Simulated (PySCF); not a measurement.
**SnI: the SCF solver's settings**

The same problem is solved with other solver options, one edit a run.

Method: each script names its method and basis; program: PySCF 2.14.0.

3 further runs of the same task are left out: 2 for a known fault of the program, 1 that didn't finish.

### 1 Starting geometry

SnI: 2 atoms, charge 0, spin multiplicity 2.

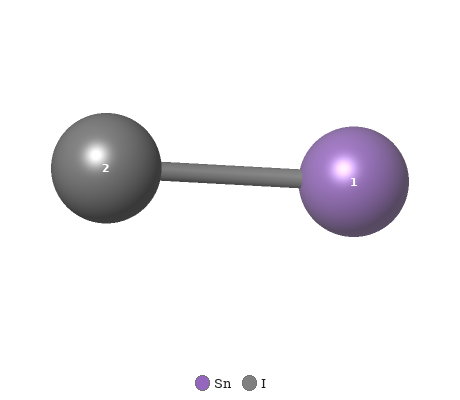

As it starts; tin purple, iodine grey; atoms are numbered from 1 in the order of the file.

### 2 Base script

Contents of input.py:

```python
from pyscf import gto, scf
from pyscf.hessian import thermo

mol = gto.M(
    atom='Sn 0 0 0; I 0 0 2.66',
    basis='lanl2dz',
    ecp={'Sn': 'lanl2dz', 'I': 'lanl2dz'},
    charge=0,
    spin=1,
    verbose=3,
)
mf = scf.UHF(mol)
mf.kernel()
hess = mf.Hessian().kernel()
print('wavenumber (cm^-1) =', thermo.harmonic_analysis(mol, hess)['freq_wavenumber'].round(1))
mf.dip_moment()
print('orbital energies (hartree):', [e[max(0, n-3):n+3].round(4) for e, n in zip(mf.mo_energy, mol.nelec)])
```

On the command line:

```bash
$ python input.py
```

Its log is not repeated here.

Base result: E(SCF) = -14.437579 Eh, ⟨S²⟩ = 0.753, μ = 3.45 D, wavenumbers 233 cm⁻¹.

The bond length is a typed value, not an optimised one, so the wavenumber is not that of the minimum.

### 3 Convergence threshold 1e-16 hartree

Edit 1 changes convergence threshold: default → 1e-16 hartree.

Changes to input.py since step 2:

```diff
@@ -12,2 +12,3 @@
 mf = scf.UHF(mol)
+mf.conv_tol = 1e-16
 mf.kernel()
```

On the command line:

```bash
$ python input.py
```

Log:

```text
converged SCF energy = -14.4375789943638  <S^2> = 0.75302277  2S+1 = 2.0030205
wavenumber (cm^-1) = [233.1]
Dipole moment(X, Y, Z, Debye): -0.00000, -0.00000, -3.44674
orbital energies (hartree): [array([-0.3728, -0.3694, -0.2671, -0.0299,  0.059 ,  0.3059]), array([-0.3738, -0.3677, -0.3536, -0.0113,  0.0216,  0.0744])]
```

It took 1.1 s on 1 thread, shared host.

This run: E(SCF) = -14.437579 Eh (no change), ⟨S²⟩ = 0.753, μ = 3.45 D, wavenumbers 233 cm⁻¹.

### 4 Convergence threshold 1e-11 hartree

Edit 2 changes convergence threshold: default → 1e-11 hartree.

Changes to input.py since step 2:

```diff
@@ -12,2 +12,3 @@
 mf = scf.UHF(mol)
+mf.conv_tol = 1e-11
 mf.kernel()
```

On the command line:

```bash
$ python input.py
```

Log:

```text
converged SCF energy = -14.4375789943637  <S^2> = 0.75302277  2S+1 = 2.0030205
wavenumber (cm^-1) = [233.1]
Dipole moment(X, Y, Z, Debye): -0.00000, -0.00000, -3.44674
orbital energies (hartree): [array([-0.3728, -0.3694, -0.2671, -0.0299,  0.059 ,  0.3059]), array([-0.3738, -0.3677, -0.3536, -0.0113,  0.0216,  0.0744])]
```

It took 1.1 s on 1 thread, shared host.

Outcome: E(SCF) = -14.437579 Eh (no change), ⟨S²⟩ = 0.753, μ = 3.45 D, wavenumbers 233 cm⁻¹.

### 5 Smearing width 0.001 hartree

Edit 3 changes smearing width: none → 0.001 hartree; step after the SCF: frequency → none.

Contents of input.py:

```python
from pyscf import gto, scf

mol = gto.M(
    atom='Sn 0 0 0; I 0 0 2.66',
    basis='lanl2dz',
    ecp={'Sn': 'lanl2dz', 'I': 'lanl2dz'},
    charge=0,
    spin=1,
    verbose=3,
)
mf = scf.UHF(mol)
mf = scf.addons.smearing_(mf, sigma=0.001, method='fermi')
mf.kernel()
mf.dip_moment()
print('orbital energies (hartree):', [e[max(0, n-3):n+3].round(4) for e, n in zip(mf.mo_energy, mol.nelec)])
```

On the command line:

```bash
$ python input.py
```

Log:

```text
converged SCF energy = -14.3395868604243  <S^2> = -5.3290705e-15  2S+1 = 1
Dipole moment(X, Y, Z, Debye): -0.00000, -0.00000, -2.98469
orbital energies (hartree): [array([-0.3808, -0.3696, -0.0751, -0.0751,  0.0615,  0.3118]), array([-0.3808, -0.3808, -0.3696, -0.0751, -0.0751,  0.0615])]
```

Wall time 0.65 s (1 thread, shared host).

This run: E(SCF) = -14.339587 Eh, ⟨S²⟩ = 0.000, μ = 2.98 D.

Smearing with one chemical potential does not keep the typed spin. The bond length is a typed value, not an optimised one. The energy is that at the smeared occupations, without the entropy term. Smearing with one chemical potential need not keep the typed spin, and ⟨S²⟩ has no meaning at fractional occupations. Both spins end with the same levels: the smearing has lost the typed open shell.

### 6 DIIS space 12

Edit 4 changes DIIS space: default → 12.

Changes to input.py since step 2:

```diff
@@ -12,2 +12,3 @@
 mf = scf.UHF(mol)
+mf.diis_space = 12
 mf.kernel()
```

On the command line:

```bash
$ python input.py
```

Log:

```text
converged SCF energy = -14.4375789943152  <S^2> = 0.75302298  2S+1 = 2.0030207
wavenumber (cm^-1) = [233.1]
Dipole moment(X, Y, Z, Debye): -0.00000,  0.00000, -3.44674
orbital energies (hartree): [array([-0.3728, -0.3694, -0.2671, -0.0299,  0.059 ,  0.3059]), array([-0.3738, -0.3677, -0.3536, -0.0113,  0.0216,  0.0744])]
```

Run time: 1.1 s. Hardware: 1 thread, shared host.

Outcome: E(SCF) = -14.437579 Eh (no change), ⟨S²⟩ = 0.753, μ = 3.45 D, wavenumbers 233 cm⁻¹.

### 7 Damping 0.95

Edit 5 changes damping: none → 0.95.

Changes to input.py since step 2:

```diff
@@ -12,2 +12,4 @@
 mf = scf.UHF(mol)
+mf.damp = 0.95
+mf.diis_start_cycle = 8
 mf.kernel()
```

On the command line:

```bash
$ python input.py
```

Log:

```text
converged SCF energy = -14.4375789943185  <S^2> = 0.75302312  2S+1 = 2.0030208
wavenumber (cm^-1) = [233.1]
Dipole moment(X, Y, Z, Debye): -0.00000, -0.00000, -3.44674
orbital energies (hartree): [array([-0.3728, -0.3694, -0.2671, -0.0299,  0.059 ,  0.3059]), array([-0.3738, -0.3677, -0.3536, -0.0113,  0.0216,  0.0744])]
```

Run time: 1.1 s. Hardware: 1 thread, shared host.

Outcome: E(SCF) = -14.437579 Eh (no change), ⟨S²⟩ = 0.753, μ = 3.45 D, wavenumbers 233 cm⁻¹.

The script also starts DIIS later, which adds to the count of cycles.

### 8 All runs together

```
                                run  E(SCF) (hartree)  from base (eV)  SCF dipole (D)          after the SCF
                               base        -14.437579               0            3.45  highest mode 233 cm⁻¹
convergence threshold 1e-16 hartree        -14.437579          0.0000            3.45  highest mode 233 cm⁻¹
convergence threshold 1e-11 hartree        -14.437579          0.0000            3.45  highest mode 233 cm⁻¹
       smearing width 0.001 hartree        -14.339587  not comparable            2.98                    n/a
                      DIIS space 12        -14.437579          0.0000            3.45  highest mode 233 cm⁻¹
                       damping 0.95        -14.437579          0.0000            3.45  highest mode 233 cm⁻¹
```

Wall time on 1 thread, shared host, start-up included: base 1.2 s; convergence threshold 1e-16 hartree 1.1 s; convergence threshold 1e-11 hartree 1.1 s; smearing width 0.001 hartree 0.65 s; DIIS space 12 1.1 s; damping 0.95 1.1 s.

The SCF energy stays the same, to the digits that matter, with convergence threshold 1e-16 hartree or convergence threshold 1e-11 hartree or DIIS space 12 or damping 0.95.
